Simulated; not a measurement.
# Ga2B: a trial structure relaxed, part 2 of 3

Where does this trial cell of Ga2B go when cell and atoms are let free?

DFT PBE, scalar-relativistic, plane waves, PAW. Earlier steps stand in the parts before.

## Step 4: Another rough relaxation

The end of the coarse run is made exact in the group found at a tolerance of 0.06 Å and reduced to its primitive cell.

Contents of input.yaml:

```yaml
crystal:
  lattice:
    - [4.5162010653, 0.0, 0.0]
    - [-2.2581005326, 3.9111448511, 0.0]
    - [0.0, 0.0, 2.4804533775]
  atoms:
    - { symbol: Ga, position: [0.3333333333, 0.6666666667, 0.5] }
    - { symbol: Ga, position: [0.6666666667, 0.3333333333, 0.5] }
    - { symbol: B, position: [0.0, 0.0, 0.5] }
basis:
  ecutwfc: 420
kpoints:
  mp_grid: { grid: [6, 6, 8] }
hamiltonian:
  xc: pbe
scf:
  occupations: { method: gaussian, width: 0.1 }
  lower_state_search: "off"
output:
  forces: true
  stress: true
  eigenvalues: true
relax:
  adjacent_minimum: "off"
  f_tol: 0.04
  max_steps: 70
  cell: { stress_tol: 0.4 }
```

Command:

```sh
$ dft run input.yaml --threads 1 --pin off --max-ram 2560MiB --backend cpu --events-out ev --progress --plain --runs-dir out
```

The log of the run, shortened:

```text
[...]
relax step   5: F+E_penalty+E_count = -7719.15629473 eV  Δ(F+E_penalty+E_count) = -1.152e-4 eV  max|allowed force component| = 4.009e-17 eV/Å  Δτ_max = 0.0000 Å  P = -0.038 GPa  Ω = 44.254 Å³  stress off target by 5.62e-2 GPa  SCF on the basis re-selected at this cell (its energy is not [...]
SCF converged after 6 iterations
Free energy (F): -7719.156295 eV
[...]
E sigma→0 (E₀):  -7719.152306 eV
[...]
  cell:  # Å, volume = 44.2538 Å³
    - [4.463693925923672, -2.8531941877299386e-11, 0.0]
    - [-2.2318469629371265, 3.8656723345824604, 0.0]
    - [0.0, 0.0, 2.564666048454744]
  atoms:
    - { symbol: Ga, position: [0.3333333333333333, 0.6666666666666667, 0.5] }
    - { symbol: Ga, position: [0.6666666666666667, 0.33333333333333337, 0.5] }
    - { symbol: B, position: [6.526331137846402e-35, 5.471344687799499e-35, 0.5] }
```

Wall time 8.8 s (1 thread of Arm Neoverse V2, shared host); peak memory 0.33 GiB.

## Step 5: Relaxation on the finer mesh

The end of the coarse run is made exact in the group found at a tolerance of 0.06 Å and reduced to its primitive cell.

Contents of input.yaml:

```yaml
crystal:
  lattice:
    - [4.4636939259, 0.0, 0.0]
    - [-2.231846963, 3.8656723346, 0.0]
    - [0.0, 0.0, 2.5646660485]
  atoms:
    - { symbol: Ga, position: [0.3333333333, 0.6666666667, 0.5] }
    - { symbol: Ga, position: [0.6666666667, 0.3333333333, 0.5] }
    - { symbol: B, position: [0.0, 0.0, 0.5] }
basis:
  ecutwfc: 420
kpoints:
  mp_grid: { grid: [12, 12, 18] }
hamiltonian:
  xc: pbe
scf:
  occupations: { method: gaussian, width: 0.1 }
output:
  forces: true
  stress: true
  eigenvalues: true
  write_density: true
  write_potential: true
  elf: true
  volumetric_format: npy
relax:
  adjacent_minimum: "off"
  f_tol: 0.01
  max_steps: 80
  cell: { stress_tol: 0.05 }
```

Command:

```sh
$ dft run input.yaml --threads 1 --pin off --max-ram 2560MiB --backend cpu --events-out ev --progress --plain --runs-dir out
```

The log of the run:

```text
Warning: RAYON_NUM_THREADS=1 ignored (pool sized by the plan → 1); use --threads N
[... 9 set-up lines as earlier in the session ...]
Crystal: 3 atoms, lattice volume = 44.254 Å³
Basis set: ecut = 420 eV, 903 PW (Γ), exchange–correlation on 60×60×36 points (8 copies of the dense FFT grid, shifted against one another)
Bands: 19, of which v1, the nominal top of the filled ones, is band 15 counted from 1 (14 counted from 0)
[... 2 set-up lines as earlier in the session ...]
k-points: 190 of 2592
[... 8 set-up lines as earlier in the session ...]
SCF iter   1: F=—  HF=-7719.089928 eV  |F-HF|=—  |Δ(HF+E_count)|=         —  Δρ=2.16e-3  dr2=3.07e-3  ethr=1.77e-3  ⟨swp⟩=5.0  Hψ=15325  notcnv=0
preconditioner: auto → none  [metal: Δε(μ)=0.049 eV  Ē_g=15.552 eV  σ=0.100 eV  W_gap=0.26  n_scr=8 (ndim 8)  ℏωp=30.1 eV  f_vac=0.000  D(μ)=1.46/eV (n_scr^D=6)  sad-step TF]
SCF iter   2: F=—  HF=-7719.088965 eV  |F-HF|=—  |Δ(HF+E_count)|=   9.63e-4  Δρ=1.46e-3  dr2=1.52e-3  ethr=1.06e-5  ⟨swp⟩=2.4  Hψ=7331  notcnv=0
SCF iter   3: F=—  HF=-7719.088861 eV  |F-HF|=—  |Δ(HF+E_count)|=   1.04e-4  Δρ=1.06e-3  dr2=3.13e-4  ethr=5.23e-6  ⟨swp⟩=2.0  Hψ=6178  notcnv=0
SCF iter   4: F=—  HF=-7719.088627 eV  |F-HF|=—  |Δ(HF+E_count)|=   2.34e-4  Δρ=3.42e-4  dr2=2.63e-5  ethr=1.08e-6  ⟨swp⟩=2.0  Hψ=5833  notcnv=0
SCF iter   5: F=—  HF=-7719.088608 eV  |F-HF|=—  |Δ(HF+E_count)|=   1.98e-5  Δρ=3.16e-5  dr2=1.52e-7  ethr=9.08e-8  ⟨swp⟩=2.0  Hψ=6175  notcnv=0
SCF iter   6: F=-7719.088608 eV  HF=-7719.088608 eV  |F-HF|=3.15e-8  |Δ(HF+E_count)|=   4.46e-7  Δρ=9.81e-6  dr2=3.27e-8  ethr=3.45e-10  ⟨swp⟩=8.9  Hψ=23095  notcnv=0
SCF 1 converged in 6 iterations: F = -7719.088608 eV  dr2 = 3.27e-8
relax step   1: F+E_penalty+E_count = -7719.08860808 eV  Δ(F+E_penalty+E_count) = +0.000e0 eV  max|allowed force component| = 3.701e-17 eV/Å  Δτ_max = 0.0000 Å  P = +0.209 GPa  Ω = 44.254 Å³  (6 SCF iters, dr2 threshold 1.00e-7 eV, accepted)
Crystal: 3 atoms, lattice volume = 44.383 Å³
Initial density: handed on by an earlier stage of this run
Initial wavefunctions: those handed on with the density
iter 1 solved again at ethr=2.08e-6 eV; its pass at ethr=3.10e-3 eV (dr2=6.02e-4 eV) is discarded
SCF iter   1: F=—  HF=-7719.094044 eV  |F-HF|=—  |Δ(HF+E_count)|=         —  Δρ=9.18e-4  dr2=6.25e-4  ethr=2.08e-6  ⟨swp⟩=2.0  Hψ=20104  notcnv=0
preconditioner: auto → none  [metal: Δε(μ)=0.027 eV  Ē_g=15.510 eV  σ=0.100 eV  W_gap=0.15  n_scr=8 (ndim 8)  ℏωp=30.0 eV  f_vac=0.000  D(μ)=1.47/eV (n_scr^D=8)]
SCF iter   2: F=—  HF=-7719.093883 eV  |F-HF|=—  |Δ(HF+E_count)|=   1.61e-4  Δρ=3.04e-4  dr2=4.54e-5  ethr=2.08e-6  ⟨swp⟩=1.5  Hψ=3759  notcnv=0
SCF iter   3: F=—  HF=-7719.093870 eV  |F-HF|=—  |Δ(HF+E_count)|=   1.30e-5  Δρ=4.67e-5  dr2=6.22e-7  ethr=1.57e-7  ⟨swp⟩=1.8  Hψ=3961  notcnv=0
iter 4 did not close the SCF: its close was put off for the readings that it lacked (scf_convergence_deferred on its scf_iter line)
SCF iter   4: F=-7719.093870 eV  HF=-7719.093871 eV  |F-HF|=1.05e-7  |Δ(HF+E_count)|=   2.24e-7  Δρ=1.80e-5  dr2=7.01e-8  ethr=2.15e-9  ⟨swp⟩=2.0  Hψ=6348  notcnv=0
iter 5 did not close the SCF: its close was put off for the readings that it lacked (scf_convergence_deferred on its scf_iter line)
SCF iter   5: F=-7719.093871 eV  HF=-7719.093871 eV  |F-HF|=4.94e-10  |Δ(HF+E_count)|=   2.96e-8  Δρ=4.87e-6  dr2=6.01e-9  ethr=2.42e-10  ⟨swp⟩=2.0  Hψ=6329  notcnv=0
SCF iter   6: F=-7719.093871 eV  HF=-7719.093871 eV  |F-HF|=7.37e-11  |Δ(HF+E_count)|=   3.41e-9  Δρ=7.09e-7  dr2=1.66e-10  ethr=2.07e-11  ⟨swp⟩=4.5  Hψ=19334  notcnv=0
SCF 2 converged in 6 iterations: F = -7719.093871 eV  dr2 = 1.66e-10
relax step   2: F+E_penalty+E_count = -7719.09387057 eV  Δ(F+E_penalty+E_count) = -5.262e-3 eV  max|allowed force component| = 4.318e-17 eV/Å  Δτ_max = 0.0000 Å  P = -0.025 GPa  Ω = 44.383 Å³  energy of the carried Pulay correction = -3.024e-5 eV  (6 SCF iters, dr2 threshold 3.00e-7 eV, accepted)
Crystal: 3 atoms, lattice volume = 44.070 Å³
Basis set: ecut = 420 eV, 879 PW (Γ), exchange–correlation on 60×60×36 points (8 copies of the dense FFT grid, shifted against one another)
iter 1 solved again at ethr=2.61e-5 eV; its pass at ethr=3.10e-3 eV (dr2=7.57e-3 eV) is discarded
SCF iter   1: F=—  HF=-7719.099871 eV  |F-HF|=—  |Δ(HF+E_count)|=         —  Δρ=2.88e-3  dr2=7.64e-3  ethr=2.61e-5  ⟨swp⟩=1.0  Hψ=21255  notcnv=0
preconditioner: auto → none  [metal: Δε(μ)=0.009 eV  Ē_g=15.534 eV  σ=0.100 eV  W_gap=0.05  n_scr=8 (ndim 8)  ℏωp=30.1 eV  f_vac=0.000  D(μ)=1.59/eV (n_scr^D=8)]
SCF iter   2: F=—  HF=-7719.097943 eV  |F-HF|=—  |Δ(HF+E_count)|=   1.93e-3  Δρ=8.62e-4  dr2=3.84e-4  ethr=2.61e-5  ⟨swp⟩=1.7  Hψ=3862  notcnv=0
SCF iter   3: F=—  HF=-7719.097854 eV  |F-HF|=—  |Δ(HF+E_count)|=   8.90e-5  Δρ=1.81e-4  dr2=1.16e-5  ethr=1.33e-6  ⟨swp⟩=2.8  Hψ=6430  notcnv=0
SCF iter   4: F=—  HF=-7719.097847 eV  |F-HF|=—  |Δ(HF+E_count)|=   6.15e-6  Δρ=9.50e-5  dr2=1.79e-6  ethr=4.02e-8  ⟨swp⟩=2.0  Hψ=6365  notcnv=0
iter 5 did not close the SCF: its close was put off for the readings that it lacked (scf_convergence_deferred on its scf_iter line)
SCF iter   5: F=-7719.097848 eV  HF=-7719.097847 eV  |F-HF|=7.49e-8  |Δ(HF+E_count)|=   1.34e-7  Δρ=2.51e-5  dr2=1.02e-7  ethr=6.18e-9  ⟨swp⟩=2.0  Hψ=5762  notcnv=0
SCF iter   6: F=-7719.097848 eV  HF=-7719.097848 eV  |F-HF|=7.57e-10  |Δ(HF+E_count)|=   9.76e-8  Δρ=1.87e-6  dr2=7.44e-10  ethr=3.50e-10  ⟨swp⟩=6.0  Hψ=23146  notcnv=0
SCF 3 converged in 6 iterations: F = -7719.097848 eV  dr2 = 7.44e-10
relax step   3: F+E_penalty+E_count = -7719.09784759 eV  Δ(F+E_penalty+E_count) = -3.977e-3 eV  max|allowed force component| = 9.869e-17 eV/Å  Δτ_max = 0.0000 Å  P = +0.648 GPa  Ω = 44.070 Å³  energy of the carried Pulay correction = +2.166e-4 eV  (6 SCF iters, dr2 threshold 3.00e-7 eV, accepted)
Crystal: 3 atoms, lattice volume = 44.545 Å³
iter 1 solved again at ethr=3.71e-6 eV; its pass at ethr=3.10e-3 eV (dr2=1.07e-3 eV) is discarded
SCF iter   1: F=—  HF=-7719.098830 eV  |F-HF|=—  |Δ(HF+E_count)|=         —  Δρ=9.95e-4  dr2=1.05e-3  ethr=3.71e-6  ⟨swp⟩=2.0  Hψ=19508  notcnv=0
preconditioner: auto → none  [metal: Δε(μ)=0.018 eV  Ē_g=15.528 eV  σ=0.100 eV  W_gap=0.10  n_scr=8 (ndim 8)  ℏωp=30.0 eV  f_vac=0.000  D(μ)=1.64/eV (n_scr^D=8)]
SCF iter   2: F=—  HF=-7719.098572 eV  |F-HF|=—  |Δ(HF+E_count)|=   2.58e-4  Δρ=2.90e-4  dr2=4.10e-5  ethr=3.64e-6  ⟨swp⟩=1.8  Hψ=3968  notcnv=0
SCF iter   3: F=—  HF=-7719.098559 eV  |F-HF|=—  |Δ(HF+E_count)|=   1.26e-5  Δρ=8.25e-5  dr2=2.63e-6  ethr=1.41e-7  ⟨swp⟩=2.0  Hψ=6307  notcnv=0
SCF iter   4: F=—  HF=-7719.098558 eV  |F-HF|=—  |Δ(HF+E_count)|=   7.90e-7  Δρ=3.87e-5  dr2=3.10e-7  ethr=9.08e-9  ⟨swp⟩=2.0  Hψ=6307  notcnv=0
iter 5 did not close the SCF: its close was put off for the readings that it lacked (scf_convergence_deferred on its scf_iter line)
SCF iter   5: F=-7719.098558 eV  HF=-7719.098558 eV  |F-HF|=1.01e-8  |Δ(HF+E_count)|=   4.86e-8  Δρ=8.35e-6  dr2=1.19e-8  ethr=1.07e-9  ⟨swp⟩=2.0  Hψ=5913  notcnv=0
SCF iter   6: F=-7719.098558 eV  HF=-7719.098558 eV  |F-HF|=1.43e-10  |Δ(HF+E_count)|=   1.20e-8  Δρ=1.30e-6  dr2=2.86e-10  ethr=4.11e-11  ⟨swp⟩=5.0  Hψ=19754  notcnv=0
SCF 4 converged in 6 iterations: F = -7719.098558 eV  dr2 = 2.86e-10
relax step   4: F+E_penalty+E_count = -7719.09855834 eV  Δ(F+E_penalty+E_count) = -7.108e-4 eV  max|allowed force component| = 4.872e-17 eV/Å  Δτ_max = 0.0000 Å  P = -0.209 GPa  Ω = 44.545 Å³  energy of the carried Pulay correction = -3.744e-5 eV  (6 SCF iters, dr2 threshold 3.00e-7 eV, accepted)
Crystal: 3 atoms, lattice volume = 44.420 Å³
iter 1 solved again at ethr=1.44e-7 eV; its pass at ethr=3.10e-3 eV (dr2=4.17e-5 eV) is discarded
SCF iter   1: F=—  HF=-7719.098719 eV  |F-HF|=—  |Δ(HF+E_count)|=         —  Δρ=1.93e-4  dr2=4.01e-5  ethr=1.44e-7  ⟨swp⟩=2.0  Hψ=18827  notcnv=0
preconditioner: auto → none  [metal: Δε(μ)=0.008 eV  Ē_g=15.520 eV  σ=0.100 eV  W_gap=0.04  n_scr=8 (ndim 8)  ℏωp=30.0 eV  f_vac=0.000  D(μ)=1.64/eV (n_scr^D=8)]
SCF iter   2: F=—  HF=-7719.098709 eV  |F-HF|=—  |Δ(HF+E_count)|=   1.03e-5  Δρ=5.46e-5  dr2=1.35e-6  ethr=1.38e-7  ⟨swp⟩=1.9  Hψ=4209  notcnv=0
iter 3 did not close the SCF: its close was put off for the readings that it lacked (scf_convergence_deferred on its scf_iter line)
SCF iter   3: F=-7719.098708 eV  HF=-7719.098709 eV  |F-HF|=7.07e-8  |Δ(HF+E_count)|=   3.42e-7  Δρ=1.75e-5  dr2=1.12e-7  ethr=4.65e-9  ⟨swp⟩=2.0  Hψ=6287  notcnv=0
iter 4 did not close the SCF: its close was put off for the readings that it lacked (scf_convergence_deferred on its scf_iter line)
SCF iter   4: F=-7719.098708 eV  HF=-7719.098708 eV  |F-HF|=1.07e-9  |Δ(HF+E_count)|=   1.81e-8  Δρ=7.89e-6  dr2=1.25e-8  ethr=3.88e-10  ⟨swp⟩=2.0  Hψ=6284  notcnv=0
iter 5 did not close the SCF: its close was put off for the readings that it lacked (scf_convergence_deferred on its scf_iter line)
SCF iter   5: F=-7719.098708 eV  HF=-7719.098708 eV  |F-HF|=9.91e-11  |Δ(HF+E_count)|=   2.81e-9  Δρ=1.34e-6  dr2=3.56e-10  ethr=4.30e-11  ⟨swp⟩=2.0  Hψ=6034  notcnv=0
SCF iter   6: F=-7719.098708 eV  HF=-7719.098708 eV  |F-HF|=2.73e-12  |Δ(HF+E_count)|=  2.90e-10  Δρ=3.10e-7  dr2=1.75e-11  ethr=1.23e-12  ⟨swp⟩=4.1  Hψ=18871  notcnv=0
SCF 5 converged in 6 iterations: F = -7719.098708 eV  dr2 = 1.75e-11
relax step   5: F+E_penalty+E_count = -7719.09870849 eV  Δ(F+E_penalty+E_count) = -1.501e-4 eV  max|allowed force component| = 4.366e-17 eV/Å  Δτ_max = 0.0000 Å  P = +0.004 GPa  Ω = 44.420 Å³  energy of the carried Pulay correction = +2.640e-5 eV  (6 SCF iters, dr2 threshold 1.47e-7 eV, accepted)
Initial wavefunctions: pseudopotential atomic-orbital guess (no wavefunctions were taken with the density)
iter 1 solved again at ethr=2.26e-7 eV; its pass at ethr=3.10e-3 eV (dr2=6.56e-5 eV) is discarded
SCF iter   1: F=—  HF=-7719.098404 eV  |F-HF|=—  |Δ(HF+E_count)|=         —  Δρ=3.62e-4  dr2=1.25e-6  ethr=2.26e-7  ⟨swp⟩=2.9  Hψ=23477  notcnv=0
preconditioner: auto → none  [metal: Δε(μ)=0.013 eV  Ē_g=15.524 eV  σ=0.100 eV  W_gap=0.07  n_scr=8 (ndim 8)  ℏωp=30.0 eV  f_vac=0.000  D(μ)=1.64/eV (n_scr^D=8)]
SCF iter   2: F=—  HF=-7719.098643 eV  |F-HF|=—  |Δ(HF+E_count)|=   2.38e-4  Δρ=1.81e-4  dr2=3.12e-7  ethr=4.31e-9  ⟨swp⟩=1.0  Hψ=3623  notcnv=0
SCF iter   3: F=—  HF=-7719.098715 eV  |F-HF|=—  |Δ(HF+E_count)|=   7.28e-5  Δρ=2.13e-6  dr2=1.87e-9  ethr=1.08e-9  ⟨swp⟩=1.0  Hψ=3610  notcnv=0
SCF iter   4: F=—  HF=-7719.098715 eV  |F-HF|=—  |Δ(HF+E_count)|=  9.07e-10  Δρ=5.19e-7  dr2=7.90e-11  ethr=6.44e-12  ⟨swp⟩=2.0  Hψ=6382  notcnv=0
iter 5 did not close the SCF: its close was put off for the readings that it lacked (scf_convergence_deferred on its scf_iter line)
SCF iter   5: F=-7719.098715 eV  HF=-7719.098715 eV  |F-HF|=9.09e-12  |Δ(HF+E_count)|=  2.00e-11  Δρ=2.35e-7  dr2=1.20e-11  ethr=1.00e-12  ⟨swp⟩=2.0  Hψ=5510  notcnv=0
SCF iter   6: F=-7719.098715 eV  HF=-7719.098715 eV  |F-HF|=1.82e-12  |Δ(HF+E_count)|=  1.27e-11  Δρ=3.69e-8  dr2=1.80e-13  ethr=1.00e-12  ⟨swp⟩=3.9  Hψ=14958  notcnv=0
SCF 6 converged in 6 iterations: F = -7719.098715 eV  dr2 = 1.80e-13
relax step   6: F+E_penalty+E_count = -7719.09871544 eV  Δ(F+E_penalty+E_count) = -6.950e-6 eV  max|allowed force component| = 4.366e-17 eV/Å  Δτ_max = 0.0000 Å  P = +0.006 GPa  Ω = 44.420 Å³  stress off target by 9.29e-3 GPa  SCF on the basis re-selected at this cell (its energy is not comparable with the rows above)  (6 SCF iters)
basis re-selected at this cell: Δ(F+E_penalty+E_count) = -6.950e-6 eV, ΔP = +0.002 GPa vs the last step (what re-selecting the basis moved, of the pressure what is left beyond the Pulay correction that the steps carried, after the strain that the cell walked since its last selection, with what the two solves' SCF thresholds leave and, on support functions, any second-order correction that the steps lacked; it is no measure of the basis error at this ecutwfc). This SCF's stress stands 9.29e-3 GPa from its target on what of the cell is left free (relax.cell.stress_tol is 5.00e-2 GPa) and its largest allowed force component is 4.37e-17 eV/Å (relax.f_tol is 1.00e-2 eV/Å): within both
SCF converged after 6 iterations
Free energy (F): -7719.098715 eV
Harris-Foulkes:  -7719.098715 eV  (|F-HF|=1.82e-12)
Internal energy: -7719.090531 eV  (E = F + TS)
E sigma→0 (E₀):  -7719.094623 eV
Entropy (-TS):   -0.008184 eV (-2.728 meV/atom)
Fermi energy:    9.742998 eV
--- Per-component energies (eV) ---
  E_band       = -57.742154
  E_kinetic    = 269.818286
  E_local      = -3825.689732  (includes V_loc(G=0)·N_el)
  E_nonlocal   = 859.393930
  E_hartree    = 1803.438638
  E_xc         = -168.658840
  E_vxc        = -151.791876  (∫ρ·V_xc dr)
  E_paw        = -4050.987707  (= ΣΔE_a)
  E_vpaw       = -816.349840  (= ΣTr[D̂ρ^β])
  E_aug_tail   = -0.000202  (compensation charges beyond the density's cutoff)
  E_ewald      = -2606.404905
  E_smearing   = -0.008184  (= −TS)
  E_closure    = 0.000000  (closes the sum)
  Σ components = -7719.098715   (vs F -7719.098715, Δ=0.00e0)
--- Forces (eV/Å), atoms counted from 1 ---
  atom   1  Ga    -0.00000000    -0.00000000     0.00000000
  atom   2  Ga     0.00000000    -0.00000000    -0.00000000
  atom   3  B     -0.00000000     0.00000000     0.00000000
  max |Σ_I F_I| component: 1.85e-17 eV/Å
--- Stress (GPa, compression-positive) ---
        0.004462       0.000000       0.000000
       -0.000000       0.004462       0.000000
        0.000000       0.000000       0.009286
  P = ⅓ Tr σ = 0.0061 GPa (0.061 kbar)
--- Band table (eV; the first three rows and the last of 190) ---
  k-point 0: bands = ["-5.5796", "-5.3432", "-5.2587", "-5.2587", "-5.1462", "-5.1462", "-5.0753", "-5.0753", "-4.9282", "-4.9282", "-2.2418", "6.8850", "7.8071", "7.8213", "7.8213", "8.3423", "8.3423", "15.3601", "21.4986"]
  k-point 1: bands = ["-5.5669", "-5.3257", "-5.2580", "-5.2580", "-5.1449", "-5.1449", "-5.0837", "-5.0837", "-4.9339", "-4.9339", "-2.1768", "6.9338", "7.8637", "7.8725", "7.8725", "8.4112", "8.4112", "14.8989", "20.4056"]
  k-point 2: bands = ["-5.5306", "-5.2749", "-5.2562", "-5.2562", "-5.1414", "-5.1414", "-5.1076", "-5.1076", "-4.9501", "-4.9501", "-1.9811", "7.0804", "8.0242", "8.0242", "8.0350", "8.6157", "8.6157", "13.7455", "19.1646"]
  k-point 189: bands = ["-5.4386", "-5.4150", "-5.2515", "-5.2515", "-5.2408", "-5.2408", "-5.0804", "-4.8479", "-4.8479", "-4.8403", "4.7842", "5.2588", "5.2588", "7.7384", "7.9205", "7.9205", "14.1434", "14.1434", "14.6720"]
--- Relaxed structure (5 steps of the walk, 5 accepted, 1 SCFs on fresh bases) ---
  F+E_penalty+E_count = -7719.09871544 eV   max|allowed force component| = 4.366e-17 eV/Å   (the final SCF, on the basis selected at the relaxed cell)
  cell:  # Å, volume = 44.4203 Å³
    - [4.417614028317248, 2.8569323369479577e-11, -1.600039295377946e-33]
    - [-2.208807014183366, 3.825765972622961, -3.225522424030434e-34]
    - [-5.4693766263775085e-34, -7.447661789109799e-34, 2.6283043298345112]
  atoms:
    - { symbol: Ga, position: [0.3333333333333333, 0.6666666666666666, 0.5] }
    - { symbol: Ga, position: [0.6666666666666665, 0.3333333333333333, 0.5] }
    - { symbol: B, position: [2.2050018875812673e-34, -7.196416477808008e-35, 0.5] }
```

Wall time 57 s (1 thread of Arm Neoverse V2, shared host); peak memory 0.43 GiB.

The steps of the relaxation:

```
step  energy from step 1 (eV/cell)  largest force component (eV/Å)  pressure (GPa)  volume (Å³)
   1                        0.0000                          0.0000            0.21        44.25
   2                       -0.0053                          0.0000           -0.02        44.38
   3                       -0.0092                          0.0000            0.65        44.07
   4                       -0.0099                          0.0000           -0.21        44.55
   5                       -0.0101                          0.0000            0.00        44.42
   6                       -0.0101                          0.0000            0.01        44.42
```

Step 1 is the start. Step 6 repeats the geometry before it on a plane-wave basis chosen anew for that cell, so its energy need not be comparable with the rows above.

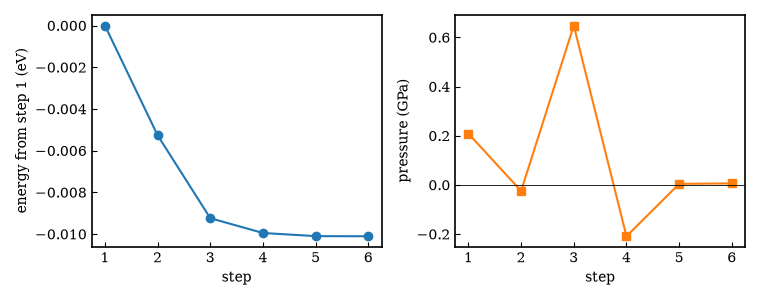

Energy and pressure along the relaxation.

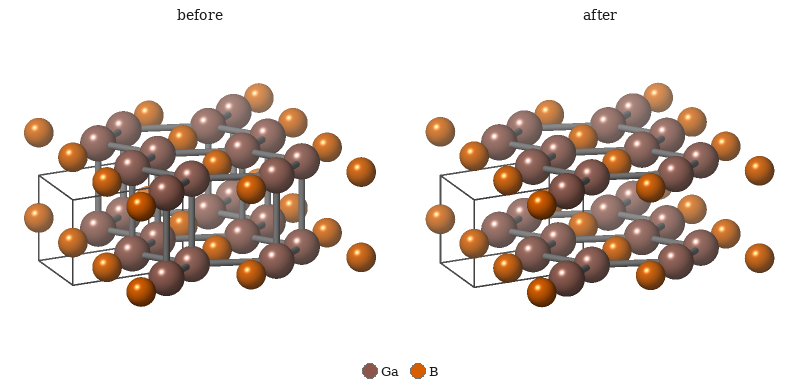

The structure before (left) and after (right) the relaxation, drawn at the same scale. The change is too small to see at this scale.

|  | before | after | change |
| --- | --- | --- | --- |
| a (Å) | 4.464 | 4.418 | -1.0 % |
| b (Å) | 4.464 | 4.418 | -1.0 % |
| c (Å) | 2.565 | 2.628 | +2.5 % |
| volume (Å³/atom) | 14.75 | 14.81 | +0.4 % |
| shortest distance (Å) | 2.565 | 2.551 | -0.6 % |
| space group (0.01 Å) | P6/mmm | P6/mmm | same |

Forces and stress were held to the start's 24 operations: a distortion of lower symmetry was not tested.

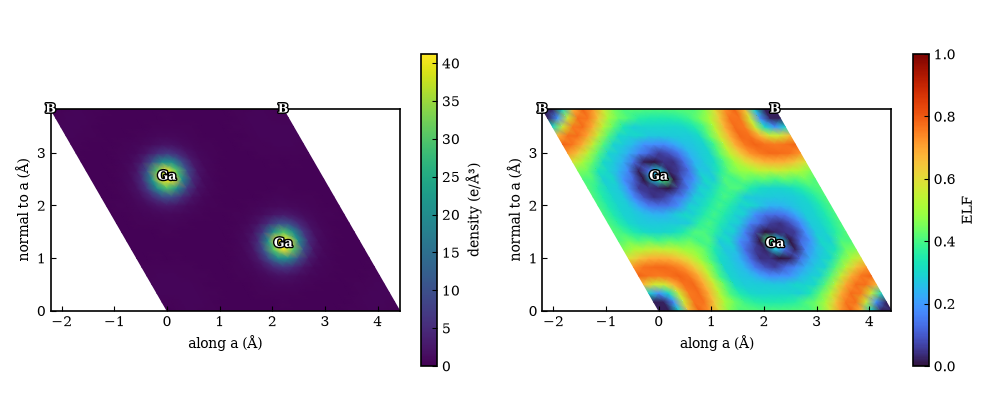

Density (left) and ELF (right) in a lattice plane of the grid's cell (edges 4.42 and 4.42 Å, at 0.500 of the third edge), which holds Ga and B. Only atoms in the plane are labelled; the density scale stops at 41.21 e/Å³. Both are smooth fields of the valence electrons: close to the nuclei they are not physical.

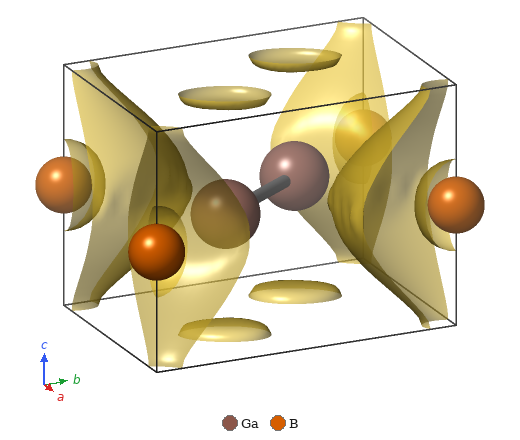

Surface of ELF = 0.45, drawn in one cell.

The highest ELF values outside the cores: 0.79 in the shell around B, 0.8 Å from B; 0.51 on the Ga–Ga line, 1.3 Å from Ga.

[end of part 2 of 3]
